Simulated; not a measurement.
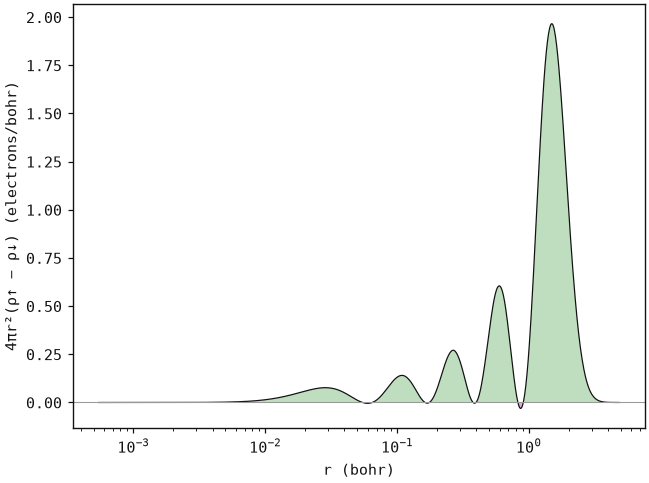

System: the uranium ion U⁸⁺, configuration [Xe] 4f14 5d10 6s2 6p4 (high spin). Method: scalar-relativistic Kohn-Sham, LDA (Slater exchange, Perdew-Wang correlation), spin-polarised, spherical densities, finite nucleus; computed with the in-house radial solver.

The plot shows the radial spin density.

Describe it and give its main numbers.

Answer. The curve integrates to 2 unpaired electrons, held by 6p (+2). Its largest value, 1.97 electrons/bohr, lies near r = 1.5 bohr. Regions of the opposite sign are negligible.

Timing: the run behind this took 0.45 s on one thread (processor not recorded).
